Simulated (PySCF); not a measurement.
# NMR shielding calculation, with input and output: C$_{3}$H$_{9}$BO$_{2}$Si$_{2}$

- system: C$_{3}$H$_{9}$BO$_{2}$Si$_{2}$, SMILES B[Si@](O)(C#CC)O[SiH3]
- method: GIAO PBE0/pcSseg-1 NMR shielding, non-relativistic, gas phase (PySCF 2.14.0)

The geometry comes from this level: GFN2-xTB. Figures and captions count atoms from 1; the log counts them from 0 in places.

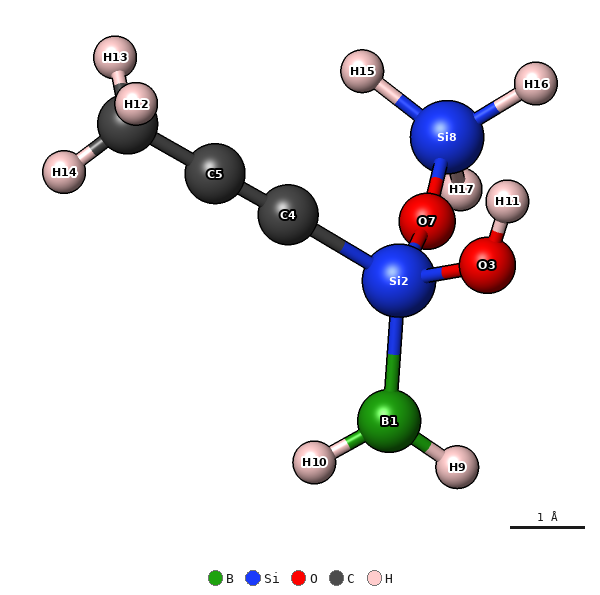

Figure 1. The structure as given in the input (ball-and-stick view, seen at a tilt; atoms are numbered from 1 in the order of the input).

Input file:
```
{"job": {"xc": "PBE0", "basis": "pcSseg-1", "kind": "nmr", "pop": true}, "charge": 0, "multiplicity": 1}
B     -1.174272    -2.620904     0.397272
Si    -0.992664    -0.743815    -0.109587
O     -2.186170    -0.388666    -1.175751
C      0.620255    -0.159882    -0.844609
C      1.679840     0.194880    -1.296521
C      2.947382     0.626358    -1.846373
O     -1.173178     0.195182     1.232701
Si    -1.197217     1.428834     2.262465
H     -2.180455    -3.059639     0.796758
H     -0.272310    -3.359518     0.314444
H     -2.315375     0.498584    -1.503147
H      2.837181     0.856561    -2.906095
H      3.296290     1.517829    -1.325297
H      3.690348    -0.162951    -1.732108
H      0.095970     2.111341     2.207630
H     -2.277064     2.336017     1.863588
H     -1.448598     0.833019     3.574724
```

The first line tells a small driver script what to run in PySCF; the rest is the geometry in Å.

Hardware: 1 CPU thread, shared host.

Command:
```bash
OMP_NUM_THREADS=1 python <driver script> task.json out
```

Output:
```
coarse grid: 15344 points
cycle   1  E = -873.1458933487  dE =  8.768e-01  |g| = 1.034e+00  |ddm| = 4.095e+00
cycle   2  E = -872.8637954289  dE =  2.821e-01  |g| = 1.591e+00  |ddm| = 2.290e+00
cycle   3  E = -873.3335559735  dE = -4.698e-01  |g| = 1.825e-01  |ddm| = 1.627e+00
cycle   4  E = -873.3400399046  dE = -6.484e-03  |g| = 8.288e-02  |ddm| = 2.433e-01
cycle   5  E = -873.3411635022  dE = -1.124e-03  |g| = 4.361e-02  |ddm| = 8.294e-02
cycle   6  E = -873.3416087398  dE = -4.452e-04  |g| = 9.206e-03  |ddm| = 3.969e-02
cycle   7  E = -873.3416264741  dE = -1.773e-05  |g| = 2.906e-03  |ddm| = 9.267e-03
cycle   8  E = -873.3416280727  dE = -1.599e-06  |g| = 6.154e-04  |ddm| = 2.757e-03
final grid: 139448 points
cycle   9  E = -873.4075789810  dE = -2.535e-05  |g| = 9.566e-03  |ddm| = 3.490e-02
cycle  10  E = -873.4075603083  dE =  1.867e-05  |g| = 1.395e-02  |ddm| = 1.946e-02
cycle  11  E = -873.4075968118  dE = -3.650e-05  |g| = 1.679e-03  |ddm| = 1.170e-02
cycle  12  E = -873.4075974129  dE = -6.011e-07  |g| = 5.666e-04  |ddm| = 1.609e-03
cycle  13  E = -873.4075974831  dE = -7.025e-08  |g| = 1.473e-04  |ddm| = 4.930e-04
cycle  14  E = -873.4075974881  dE = -5.008e-09  |g| = 4.470e-05  |ddm| = 1.311e-04
cycle  15  E = -873.4075974885  dE = -3.829e-10  |g| = 1.497e-05  |ddm| = 4.312e-05
```

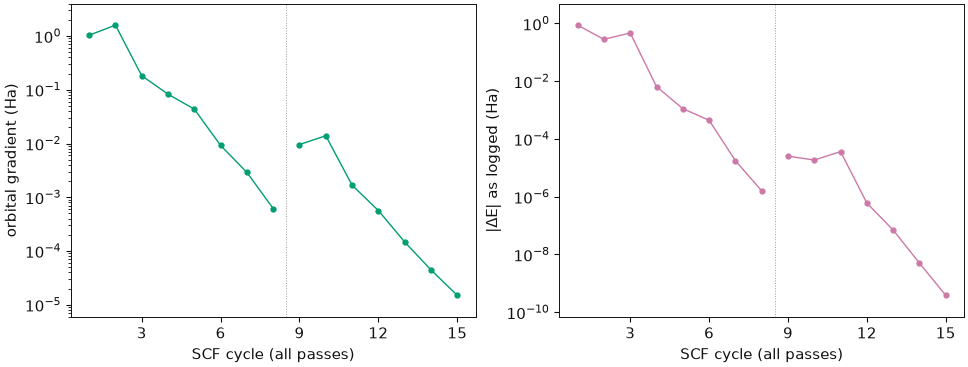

Figure 2. Convergence of the self-consistent field: orbital gradient and size of the energy change against the SCF cycle. The dotted line marks the change from a coarse to the final integration grid. The first 8 cycles use a coarse grid, the final grid takes over at cycle 9, and the field converges after 15 cycles in all.

```
converged SCF energy = -873.4075974885

GIAO shielding tensors (ppm)
atom      isotropic    diamagn.    paramagn.     s11        s22        s33       span
  0 B       -7.957     201.127    -209.084   -104.101    -66.086    146.316    250.418
  1 Si     405.706     881.091    -475.385    362.395    413.115    441.609     79.214
  2 O      265.984     388.388    -122.403    228.256    272.992    296.704     68.448
  3 C       97.375     264.435    -167.061      9.349     11.460    271.315    261.965
  4 C       81.124     275.399    -194.275    -13.165     -9.873    266.410    279.575
  5 C      181.293     252.323     -71.030    173.068    173.416    197.394     24.326
  6 O      279.980     402.234    -122.254    217.801    285.830    336.310    118.508
  7 Si     399.049     880.776    -481.727    362.490    367.612    467.045    104.555
  8 H       21.966      29.857      -7.892     10.000     27.114     28.783     18.782
  9 H       22.223      30.929      -8.707     10.354     27.604     28.709     18.355
 10 H       29.086      32.733      -3.647     22.849     24.003     40.406     17.557
 11 H       29.635      27.559       2.076     24.664     27.860     36.380     11.716
 12 H       29.619      30.192      -0.573     24.499     28.208     36.149     11.650
 13 H       29.615      28.088       1.526     24.615     27.809     36.421     11.806
 14 H       26.463      31.239      -4.776     22.750     25.790     30.850      8.100
 15 H       26.473      29.578      -3.105     23.074     24.850     31.496      8.422
 16 H       26.670      29.086      -2.416     23.076     24.918     32.015      8.939
```

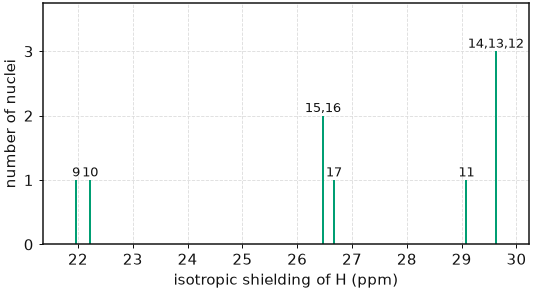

Figure 3. Isotropic shieldings of the hydrogen nuclei in this fixed geometry, labelled by atom number; shielding grows to the right, so chemical shift grows to the left. The least shielded is H9 (22.0 ppm), the most shielded H12 (29.6 ppm).

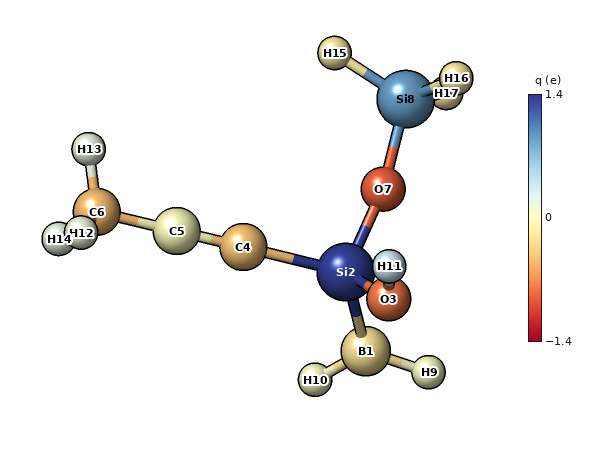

Figure 4. IAO charges, as the colour of each atom (ball-and-stick view, seen at a tilt; atoms are numbered from 1 in the order of the input). By element: B −0.23, Si +0.90 to +1.34, O −0.88 to −0.79, C −0.44 to 0.00 and H −0.15 to +0.37 e.

Key numbers:

- outcome: converged
- total energy: −873.407597 hartree
- HOMO: −7.62 eV
- LUMO: −2.47 eV
- dipole moment: 2.11 D
- isotropic shielding, B: −8.0 ppm
- isotropic shielding, Si: 399.0 to 405.7 ppm
- isotropic shielding, O: 266.0 to 280.0 ppm
- isotropic shielding, C: 81.1 to 181.3 ppm
- isotropic shielding, H: 22.0 to 29.6 ppm
- wall time: 32 s
- peak memory: 0.98 GiB

Hardware used: one thread of Arm Neoverse V1. The machine was shared with other jobs.
